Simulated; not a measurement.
## Molecular dynamics, with input and output: C2H6SSi (part 3 of 3)

The same run, continued: C2H6SSi; RKS PBE0/def2-SVP. It belongs to a series of runs on one base structure; here: dynamics from the highest image of the converged band.

Geometry of the input (Å):
```
Si -0.9073  1.1579  0.3550
C  0.1972  0.0957  -0.7082
C  1.2592  -0.6938  -0.1074
S  -0.1443  -1.8812  -0.1744
H  -0.4639  2.5757  0.1601
H  -0.8596  0.8459  1.8308
H  -2.3246  1.0325  -0.0977
H  -0.3054  -1.5479  -1.5017
H  2.1048  -1.0461  -0.7164
H  1.5272  -0.5898  0.9629
```

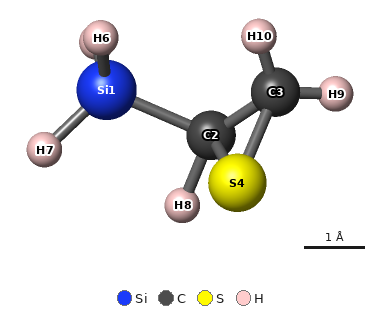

Fig. 1: The geometry at step 110 of the log (ball-and-stick view, seen at a tilt; atoms are numbered from 1 in the order of the input).

### Trajectory as extended XYZ, continued
```
10
Properties=species:S:1:pos:R:3:forces:R:3 step=20 time_fs=10.0 energy=-20863.56768 temperature=177.2
Si   -0.8863    1.1569    0.3573   -0.2275  -0.5351  -0.5292
C     0.1737    0.0332   -0.6887   -0.5667   0.4074  -1.0363
C     1.2726   -0.6516   -0.1163    0.5378  -0.9463   1.2432
S    -0.1576   -1.8805   -0.1776    0.5657   0.0983   0.1063
H    -0.6216    2.5776    0.1383    0.5020   0.5924  -0.0230
H    -0.9319    0.8291    1.7973    0.2622  -0.0867   0.5191
H    -2.2402    0.9897   -0.1287   -0.9559  -0.1527  -0.2545
H    -0.1814   -1.3653   -1.5252   -0.2314   0.7097   0.2827
H     2.1278   -1.0419   -0.6970   -0.1469   0.1448   0.1090
H     1.4812   -0.4686    0.9680    0.2607  -0.2319  -0.4173
10
Properties=species:S:1:pos:R:3:forces:R:3 step=30 time_fs=15.0 energy=-20864.20259 temperature=792.4
Si   -0.8840    1.1538    0.3535   -1.1545  -0.0637  -0.5911
C     0.1418    0.0155   -0.7073    0.4424  -1.7284  -0.6110
C     1.2905   -0.6572   -0.0913   -0.7224  -0.8676  -0.4556
S    -0.1587   -1.8793   -0.1774    0.8482  -0.1825   1.4338
H    -0.5856    2.6008    0.1456    0.2870  -0.0018   0.0028
H    -0.8875    0.8254    1.8076    0.2702  -0.0805   0.1178
H    -2.2782    0.9463   -0.1487   -0.0823   0.1057   0.1249
H    -0.1954   -1.0505   -1.4943    0.1670   2.6568  -0.1709
H     2.1402   -1.0107   -0.6740    0.0898  -0.0726  -0.3738
H     1.5818   -0.4680    0.9375   -0.1455   0.2346   0.5231
10
Properties=species:S:1:pos:R:3:forces:R:3 step=40 time_fs=20.0 energy=-20866.05325 temperature=2573.5
Si   -0.8905    1.1500    0.3450   -1.1204   0.2707  -0.0054
C     0.1190   -0.0254   -0.7214    0.5286  -0.9758   4.6420
C     1.2987   -0.6812   -0.0725   -0.2522  -0.9305  -1.0634
S    -0.1536   -1.8782   -0.1674    0.9691   1.3815   0.7230
H    -0.4856    2.6270    0.1536   -0.1782  -0.7392   0.0436
H    -0.7823    0.8053    1.8369    0.0714   0.1005  -0.7547
H    -2.3477    0.9267   -0.1451    0.8038   0.3654   0.4284
H    -0.2084   -0.2609   -1.6608    0.1095   0.3283  -3.4704
H     2.1511   -0.9850   -0.7106   -0.3229   0.0584   0.1475
H     1.6389   -0.4258    0.9623   -0.6086   0.1408  -0.6906
10
Properties=species:S:1:pos:R:3:forces:R:3 step=50 time_fs=25.0 energy=-20864.75801 temperature=1328.8
Si   -0.9052    1.1474    0.3359    0.9155  -0.7731  -0.0791
C     0.0974   -0.0790   -0.6947   -0.9297   1.2141  -2.1519
C     1.2986   -0.7216   -0.0739   -1.0978   0.2747  -1.2624
S    -0.1415   -1.8683   -0.1517    0.5390   1.6380  -0.7407
H    -0.4114    2.5199    0.1632    0.0673   0.5121  -0.2745
H    -0.6594    0.7996    1.7392   -0.1142  -0.1230   0.6124
H    -2.2840    0.9825   -0.0590   -0.9636   0.1081  -0.1528
H    -0.1023    0.5672   -2.1131    1.0436  -2.5597   3.6832
H     2.1193   -0.9589   -0.7409    0.3653  -0.2716  -0.1616
H     1.5874   -0.3452    0.8999    0.1745  -0.0195   0.5272
10
Properties=species:S:1:pos:R:3:forces:R:3 step=60 time_fs=30.0 energy=-20864.88984 temperature=1455.2
Si   -0.9143    1.1390    0.3269    0.5671  -0.7636   0.5671
C     0.0591   -0.1107   -0.7065    0.8933   3.3643  -1.3114
C     1.2818   -0.7557   -0.0967   -0.0244   1.5555   0.3070
S    -0.1256   -1.8471   -0.1410   -0.2296   0.3144  -1.2693
H    -0.3324    2.4955    0.1153   -0.1442   0.1637  -0.2290
H    -0.5670    0.7759    1.7401   -0.3959   0.0883   0.1552
H    -2.3758    1.0733    0.0131    0.1118   0.1058   0.0620
H     0.2454    0.8375   -1.7650   -0.5377  -4.0721   1.8493
H     2.1291   -0.9806   -0.7787   -0.3807   0.0041   0.3587
H     1.5527   -0.2945    0.8889    0.1404  -0.7603  -0.4896
10
Properties=species:S:1:pos:R:3:forces:R:3 step=70 time_fs=35.0 energy=-20864.56439 temperature=1136.9
Si   -0.9184    1.1251    0.3227   -0.0236   0.5289   0.9297
C     0.0282   -0.1007   -0.7221   -3.1483  -3.4903   6.3195
C     1.2606   -0.7640   -0.1143   -0.0546   0.2756   1.8377
S    -0.1111   -1.8228   -0.1399   -0.7272  -0.5060  -1.5659
H    -0.2898    2.5058    0.0190   -0.4789  -0.5876   0.1224
H    -0.5634    0.7715    1.7783   -0.4361   0.2594  -0.5172
H    -2.4564    1.1819    0.0920    1.0664  -0.1276   0.1013
H     0.5844    0.4349   -1.2702    3.1945   3.5468  -7.7518
H     2.0886   -1.0087   -0.7717    0.1701   0.0851  -0.4697
H     1.5650   -0.3811    0.8400    0.4377   0.0157   0.9942
10
Properties=species:S:1:pos:R:3:forces:R:3 step=80 time_fs=40.0 energy=-20864.18346 temperature=773.7
Si   -0.9218    1.1151    0.3258    0.7431   0.8195  -0.0495
C    -0.0042   -0.1126   -0.6775    4.2511   0.5395  -2.8863
C     1.2443   -0.7605   -0.0978    2.0848   0.7210   1.9763
S    -0.1028   -1.8030   -0.1496   -1.6909  -1.5161  -0.9065
H    -0.3399    2.4155   -0.0579    0.1457   0.4852   0.0663
H    -0.6498    0.8169    1.7343    0.1597  -0.1226   0.5760
H    -2.3497    1.2631    0.1838   -0.9997  -0.2586  -0.3575
H     0.9766    0.2737   -1.7739   -4.0550  -0.8465   1.8437
H     2.0526   -1.0158   -0.8200   -0.2823   0.2519   0.4225
H     1.6463   -0.4982    0.9193   -0.3565  -0.0733  -0.6851
10
Properties=species:S:1:pos:R:3:forces:R:3 step=90 time_fs=45.0 energy=-20865.81977 temperature=2350.9
Si   -0.9204    1.1118    0.3293   -0.1812   0.8317  -0.0984
C     0.0413   -0.1126   -0.6852    2.2986  -0.0999  -3.2306
C     1.2617   -0.7452   -0.0465    0.4557   0.1067  -0.6541
S    -0.1064   -1.7944   -0.1661   -1.5697  -2.0340   0.0770
H    -0.3703    2.4154   -0.1146    0.1225   0.4099   0.2231
H    -0.7106    0.8445    1.7831    0.2858  -0.0691  -0.0767
H    -2.4006    1.2803    0.2022    0.0000  -0.4273  -0.3415
H     0.4738   -0.0680   -1.9023   -2.2362   0.5984   3.2882
H     1.9929   -0.9741   -0.8088    0.7506  -0.0182  -0.0716
H     1.6790   -0.6085    0.9305    0.0739   0.7019   0.8846
10
Properties=species:S:1:pos:R:3:forces:R:3 step=100 time_fs=50.0 energy=-20865.33956 temperature=1885.6
Si   -0.9195    1.1156    0.3318   -0.0853   0.9019  -0.0262
C     0.1240   -0.1099   -0.7203   -3.5120   1.1287   1.5286
C     1.2944   -0.7278   -0.0062    0.8347  -0.6782  -2.3588
S    -0.1209   -1.8007   -0.1814   -0.0940  -2.1622   1.6636
H    -0.3794    2.4961   -0.1153   -0.3329  -0.5361   0.4831
H    -0.7078    0.8572    1.8218    0.0955   0.1201  -0.5686
H    -2.4657    1.2024    0.1417    1.0386  -0.3806  -0.1595
H    -0.4732   -0.3043   -1.6653    2.5403   1.1991  -0.3708
H     2.0665   -0.9351   -0.7709    0.2475  -0.2675   0.7002
H     1.6827   -0.5709    1.0357   -0.7325   0.6747  -0.8917
10
Properties=species:S:1:pos:R:3:forces:R:3 step=110 time_fs=55.0 energy=-20864.30905 temperature=895.3
Si   -0.9181    1.1261    0.3334    1.4035  -0.1605  -0.2667
C     0.1425   -0.0891   -0.7203   -5.0411   0.3097   0.0622
C     1.3375   -0.7212   -0.0101   -1.3591  -0.4004  -2.4048
S    -0.1363   -1.8220   -0.1858    1.1616  -0.8657   1.7033
H    -0.4514    2.4895   -0.0161   -0.0361   0.3616   0.0014
H    -0.6781    0.8889    1.7619    0.0267  -0.0550   0.5798
H    -2.3422    1.0357    0.0368   -0.6419  -0.2089  -0.2606
H    -0.8535   -0.2738   -1.5902    4.6125   1.0945   0.6711
H     2.2164   -0.9563   -0.6130    0.0979  -0.2933  -0.0245
H     1.5508   -0.3808    1.0095   -0.2240   0.2180  -0.0612
10
Properties=species:S:1:pos:R:3:forces:R:3 step=120 time_fs=60.0 energy=-20865.49976 temperature=2042.3
Si   -0.9074    1.1360    0.3340   -0.2000  -0.2971   0.4988
C     0.0821   -0.0631   -0.7019    2.9202  -1.7993   6.1768
C     1.3563   -0.7202   -0.0578   -2.4944   1.0488  -0.2662
S    -0.1438   -1.8494   -0.1779    1.2412   1.1062   0.6290
H    -0.5396    2.5496    0.0892   -0.0287   0.2897  -0.2438
H    -0.6472    0.9117    1.7938   -0.1910  -0.1111  -0.0722
H    -2.3078    0.8246   -0.1159    0.0334   0.3015   0.2871
H    -0.3552   -0.0120   -1.5720   -0.9896   0.2212  -6.3248
H     2.3592   -1.0325   -0.4394   -0.9675   0.2855  -0.3748
H     1.3675   -0.1627    0.9156    0.6765  -1.0455  -0.3097
10
Properties=species:S:1:pos:R:3:forces:R:3 step=130 time_fs=65.0 energy=-20864.38763 temperature=971.9
Si   -0.8981    1.1446    0.3381   -1.6794   0.6975   0.2788
C     0.0529   -0.0631   -0.6429    3.1250  -1.4747  -6.1104
C     1.3264   -0.7033   -0.1120   -2.5017   0.4628   1.4024
S    -0.1421   -1.8697   -0.1648    0.7960   1.9708  -0.2173
H    -0.6340    2.6538    0.1408   -0.0729  -0.8580  -0.2043
H    -0.6566    0.9090    1.8204   -0.1747  -0.1171  -0.4511
H    -2.2802    0.6842   -0.2037    0.5143   0.7707   0.7481
H     0.1847    0.2378   -2.1131   -0.8611  -1.0137   4.4224
H     2.3226   -1.0565   -0.3754   -0.1219   0.2134  -1.2441
H     1.3339   -0.1471    0.8140    0.9764  -0.6517   1.3755
10
Properties=species:S:1:pos:R:3:forces:R:3 step=140 time_fs=70.0 energy=-20865.74042 temperature=2267.7
Si   -0.9006    1.1570    0.3441   -0.0245  -0.8215  -0.4804
C     0.0791   -0.0865   -0.6914    1.8413   1.3012  -2.7124
C     1.2551   -0.6770   -0.1329    2.1527  -1.1240   4.2955
S    -0.1346   -1.8760   -0.1533    0.2470   1.4986  -0.8762
H    -0.7370    2.6060    0.1399    0.2943   0.3435  -0.3091
H    -0.7017    0.8763    1.7699    0.1225  -0.1776   0.4556
H    -2.1828    0.7046   -0.1387   -1.3149   0.2013   0.0673
H     0.5403    0.2559   -1.7375   -2.3766  -0.9879   1.1416
H     2.2138   -1.0203   -0.5812   -0.7710   0.4163  -0.6629
H     1.5047   -0.3197    0.9224   -0.1708  -0.6499  -0.9190
10
Properties=species:S:1:pos:R:3:forces:R:3 step=150 time_fs=75.0 energy=-20865.45609 temperature=1991.7
Si   -0.9058    1.1628    0.3461   -0.9456  -1.6387  -0.9313
C     0.1105   -0.1066   -0.7437   -0.4041   3.1652   0.1741
C     1.2198   -0.6746   -0.0814    3.6933  -2.8743  -0.0744
S    -0.1251   -1.8709   -0.1484   -0.3049   0.9541  -1.3353
H    -0.7757    2.6105    0.0726    0.4228   0.2281  -0.0722
H    -0.7223    0.8099    1.7893    0.2260   0.1347  -0.1066
H    -2.3167    0.7936   -0.0315    0.0185   0.2941   0.2331
H     0.7143    0.2822   -1.6592   -2.6172  -0.9065   0.1277
H     1.9670   -0.9040   -0.9077    0.0079  -0.1188   1.5698
H     1.6593   -0.6028    0.9087   -0.0969   0.7621   0.4150
10
Properties=species:S:1:pos:R:3:forces:R:3 step=160 time_fs=80.0 energy=-20864.38097 temperature=965.5
Si   -0.9183    1.1562    0.3405   -1.5621  -0.3881  -0.8444
C     0.1100   -0.0883   -0.7492    0.3512   2.1890  -0.7706
C     1.2490   -0.7229   -0.0225    0.4269  -0.9334  -0.9083
S    -0.1178   -1.8580   -0.1532   -0.6471   0.9568  -1.1415
H    -0.7193    2.6506   -0.0085    0.2666  -0.8514   0.2963
H    -0.6899    0.7715    1.7908    0.2322   0.3045  -0.4463
H    -2.4630    0.9418    0.1186    1.1565   0.1513   0.0916
H     0.6227    0.3115   -2.0426   -2.3156  -1.4911   3.8386
H     1.7609   -0.8195   -0.9537    2.5355  -0.9936   0.1859
H     1.7890   -0.7370    0.9434   -0.4440   1.0560  -0.3014
10
Properties=species:S:1:pos:R:3:forces:R:3 step=170 time_fs=85.0 energy=-20865.56971 temperature=2120.7
Si   -0.9419    1.1452    0.3278    0.8661  -0.3577  -0.3015
C     0.1142   -0.0306   -0.7588    0.1024  -1.9097  11.2946
C     1.2932   -0.7904    0.0071    0.4736   0.7723  -3.8112
S    -0.1149   -1.8381   -0.1663   -0.4143   0.7102  -0.2389
H    -0.5963    2.5385   -0.0326    0.2251   0.3499   0.0481
H    -0.6007    0.7966    1.7147    0.2593   0.0712   0.4181
H    -2.3983    1.1189    0.2834   -0.7292  -0.3370  -0.3955
H     0.0351    0.0279   -1.6999    0.2735   0.4044  -8.1807
H     2.0234   -0.9370   -0.8520   -0.2265  -0.3221   1.2777
H     1.8273   -0.6361    0.9641   -0.8300   0.6186  -0.1107
10
Properties=species:S:1:pos:R:3:forces:R:3 step=180 time_fs=90.0 energy=-20864.74774 temperature=1318.6
Si   -0.9601    1.1323    0.3138    1.2543   0.9351   1.4106
C     0.1147   -0.0008   -0.6690   -1.3508  -3.8004  -3.6803
C     1.3453   -0.8445   -0.0259   -0.5143   2.1604  -0.7843
S    -0.1151   -1.8137   -0.1805   -0.1124  -0.3886   1.1029
H    -0.4272    2.4790   -0.0411   -0.2342   0.2986  -0.0292
H    -0.4636    0.8478    1.7067   -0.2782   0.1236   0.0377
H    -2.4438    1.2244    0.3637   -0.0778  -0.5040  -0.4937
H    -0.4509   -0.2425   -1.8994    2.9615   1.4358   3.3170
H     2.2926   -1.1353   -0.5360   -0.8653   0.2175  -0.5519
H     1.6691   -0.3904    0.9492   -0.7828  -0.4779  -0.3287
10
Properties=species:S:1:pos:R:3:forces:R:3 step=190 time_fs=95.0 energy=-20864.81241 temperature=1366.4
Si   -0.9673    1.1271    0.3110    1.2902   1.9575   1.8396
C     0.0942   -0.0403   -0.6290    0.9942  -2.3197  -0.2586
C     1.3828   -0.8563   -0.0788   -2.5483   2.6020   1.5932
S    -0.1163   -1.7924   -0.1870   -0.1209  -1.5895   1.3826
H    -0.3176    2.4812   -0.0541   -0.8200  -0.3627   0.0390
H    -0.3895    0.9252    1.7142   -0.6611   0.0515  -0.2104
H    -2.5108    1.2127    0.3294    0.9791  -0.4722  -0.3869
H    -0.3239   -0.2179   -1.5726    0.5794   0.6576  -2.7234
H     2.3782   -1.2866   -0.3111   -0.5612   0.7092  -1.1471
H     1.3756   -0.2554    0.8767    0.8686  -1.2337  -0.1280
10
Properties=species:S:1:pos:R:3:forces:R:3 step=200 time_fs=100.0 energy=-20865.09270 temperature=1649.8
Si   -0.9628    1.1367    0.3223    2.1410   0.3632   0.3079
C     0.0898   -0.1260   -0.5923    0.0951   0.9726  -6.6628
C     1.3738   -0.8215   -0.1063   -2.2767   1.0886   1.6197
S    -0.1189   -1.7828   -0.1842   -0.7989  -2.9452   0.6393
H    -0.3789    2.4330   -0.0674   -0.2789   0.5866  -0.3080
H    -0.4559    1.0102    1.6983   -0.2857  -0.1917   0.6719
H    -2.4059    1.0915    0.2036   -0.6946  -0.3007  -0.2446
H    -0.0313   -0.0089   -1.8633    0.4864  -0.0436   3.4722
H     2.3377   -1.2774   -0.3533   -0.1307   0.7182  -1.0651
H     1.2639   -0.3528    0.8508    1.7429  -0.2483   1.5696
```

### Key numbers

```tsv
quantity	value
outcome	finished
mean temperature over the second half	1528 K
trajectory	200 steps, 100 fs
ensemble	nve
temperature in the input	300.0 K
time step	0.5 fs
potential energy (last step)	−20865.0927 eV
mean-field energy (last step)	−20865.0927 eV
largest force (length of the vector) (last step)	6.734 eV/Å
wall time	5.7 min (CPU time 11 min)
peak memory	0.21 GiB
```

### Remarks

So short a trajectory is not equilibrated.

Hardware used: 2 threads of Intel Xeon Platinum 8375C (Ice Lake). The host was shared, and the program was a development build.
